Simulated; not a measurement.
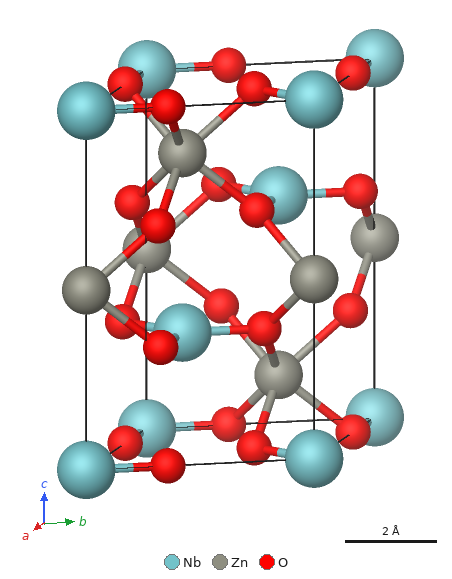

A ball-and-stick rendering, viewed slightly off an axis. The frame is the conventional unit cell; atoms at its boundary are shown with their periodic copies. Cell: a = 5.23 Å, b = 5.23 Å, c = 8.09 Å, α = 90.00°, β = 90.00°, γ = 120.00°.

Starting structure: a structure type filled with these elements by a generator (whether the compound takes this form wasn't checked). Earlier steps of the study, as a rule a relaxation of our own, may have changed the cell and positions, so they can lie some per cent off the listed ones. A calculation with the program used it as input.

**Notes on the structure:**

The solid is NbZnO3. The structure has R32 (No. 155) symmetry and a rhombohedral (trigonal R) lattice. With Z = 3, the cell contains 3 Nb, 3 Zn, 9 O. Nb bonds to three O in a trigonal planar arrangement at about 1.9 Å. Zn bonds to six O in a distorted trigonal prismatic arrangement at about 2.2 Å. Each O has two Zn and one Nb (about 2.2 Å to Zn, 1.9 Å to Nb). The bonds build a three-dimensional framework.

The numbers come from an electronic-structure code, DFT PBE, scalar-relativistic, plane waves, PAW, using a kinetic-energy cutoff of 420 eV, k-points about 0.13 Å⁻¹ apart, Gaussian smearing of 0.1 eV, no spin polarisation.

**What is the band gap, if any?**

A metal: bands cross the Fermi level.

**What charge does Bader's analysis assign to each element?**

Nb +2.20 e; Zn +1.29 e; O -1.16 e.

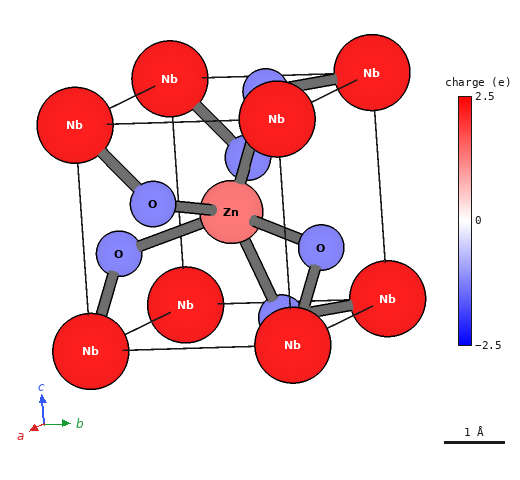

The atoms coloured by those charges. The run's cell of 5 atoms is drawn, so axes and origin can differ from the first picture.

**Are forces and stress small enough to call this relaxed?**

Yes. The largest force is 0.01 eV/Å. The pressure is 0.0 GPa, close to zero.

Run time: the PBE single point behind this (5 atoms in its input) needed 69 s of wall time on one thread of AMD EPYC 9R45 (Zen 5), with a peak memory of 0.78 GiB. Launch command: `dft run input.yaml --threads 1 --pin off --max-ram 2560MiB --backend cpu --events-out ev --progress --plain --runs-dir out`. The host was shared with other jobs. The program was a development build.
